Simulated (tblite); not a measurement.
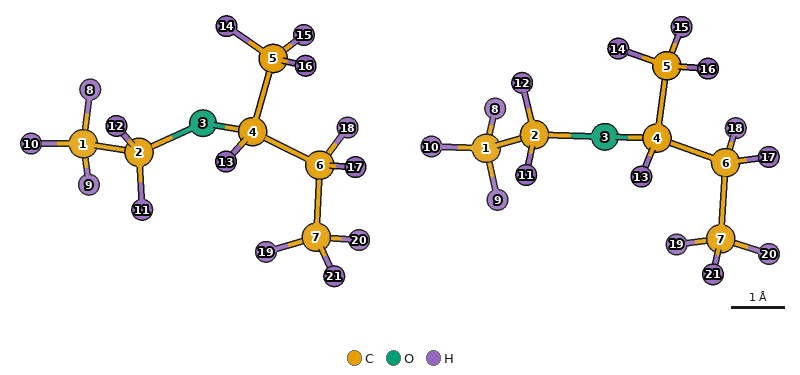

Two geometries of C$_{6}$H$_{14}$O, drawn at one scale. One is the start of a relaxation, the other its converged end. A ball-and-stick model, seen at a tilt.

Theory: GFN2-xTB geometry optimisation, gas phase in tblite. 

Which one is relaxed?

Answer. The right one is the relaxed one. The atom that moves furthest after the best rigid fit is H11 (0.97 Å). By element the largest moves are H 0.97 Å, C 0.36 Å, O 0.26 Å. Near-neighbour distances that change, for instance: C4–C6 1.484 → 1.532 Å, C6–H17 1.137 → 1.091 Å, C7–H20 1.127 → 1.087 Å, C6–C7 1.485 → 1.523 Å. Among the angles between lasting bonds that change: O3–C4–C6 115.5° → 106.7°, C6–C7–H19 116.0° → 109.7°, C2–O3–C4 109.7° → 115.7°. Among other motions, groups turn about O3–C4 by about 40°, C6–C7 by about 35°, C1–C2 by about 20°. The energy falls by 0.827 eV in 148 geometry steps. Cost: 0.61 s on 1 thread of Intel(R) Xeon(R) 6975P-C (shared host).
